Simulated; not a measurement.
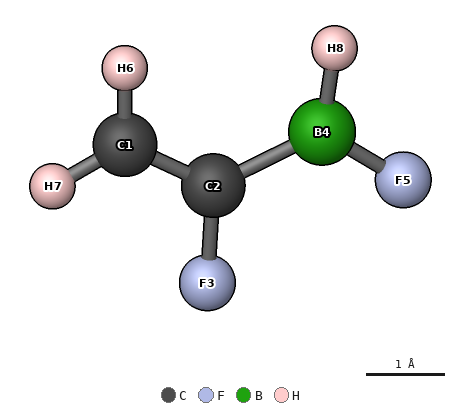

This is the input geometry for a relaxation of C$_{2}$H$_{3}$BF$_{2}$. The picture is a ball-and-stick view, seen at a tilt.

The run prepares an end point of a later path (hydrogen shift) calculation, from a guessed geometry.

Level of theory: UKS B3LYP-D4/def2-SVP.

Input file:
```yaml
crystal:
  periodic: [false, false, false]
  atoms:
    - { symbol: C, position_ang: [-1.13342, 0.02162, 0.63435] }
    - { symbol: C, position_ang: [0.1516, 0.2426, 0.35759] }
    - { symbol: F, position_ang: [0.86201, 0.9542, 1.2735] }
    - { symbol: B, position_ang: [0.90595, -0.244, -0.91879] }
    - { symbol: F, position_ang: [2.17744, 0.02896, -1.07286] }
    - { symbol: H, position_ang: [-1.74605, -0.53391, -0.04964] }
    - { symbol: H, position_ang: [-1.58998, 0.38731, 1.53918] }
    - { symbol: H, position_ang: [0.37246, -0.85679, -1.76332] }
magnetization:
  spin_polarized: true
basis:
  gaussian: { orbitals: def2-SVP }
hamiltonian:
  xc: b3lyp
  dispersion: d4
relax:
  f_tol: 0.02
  max_steps: 50
output:
  orbitals: {}
```

Launched with:
```bash
dft run input.yaml --threads 2 --pin off --max-ram 3072MiB --backend cpu --events-out ev --progress --plain --runs-dir out
```

**Predict the outcome.**

Over 5 geometry steps the energy falls by 0.045 eV. Largest force component: 0.7 eV/Å at the start, 0.0062 eV/Å at the end. The atom that moves furthest after the best rigid fit is H8 (0.062 Å). By element the largest moves are H 0.062 Å, F 0.036 Å, C 0.035 Å, B 0.022 Å. Among the contacts that change: B4–H8 1.172 → 1.207 Å, C1–H6 1.073 → 1.091 Å, C1–H7 1.077 → 1.094 Å, B4–F5 1.310 → 1.321 Å. Bond angles that change, for instance: C1–C2–F3 116.8° → 119.6°, C1–C2–B4 125.7° → 123.2°.

The structure at the end:

```xyz
8

C    -1.1274    0.0200    0.6265
C     0.1693    0.2592    0.3822
F     0.8969    0.9606    1.2755
B     0.8991   -0.2359   -0.8991
F     2.1799    0.0341   -1.0794
H    -1.7143   -0.5476   -0.0974
H    -1.6184    0.3790    1.5355
H     0.3148   -0.8693   -1.7437
```

The end point in the same view:

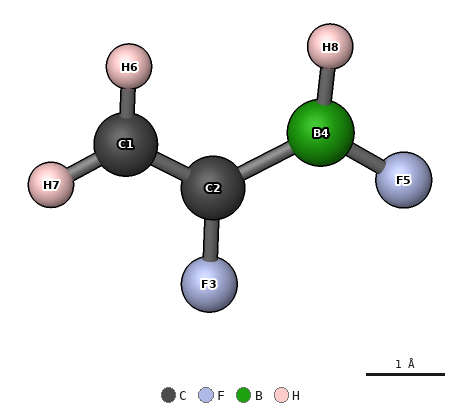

The B3LYP-D4/def2-SVP relaxation behind this (8 atoms in its input) took 17 s (wall time) on 2 threads of Arm Neoverse V1, with a peak memory of 0.22 GiB. The host was shared with other jobs. The program was a development build.
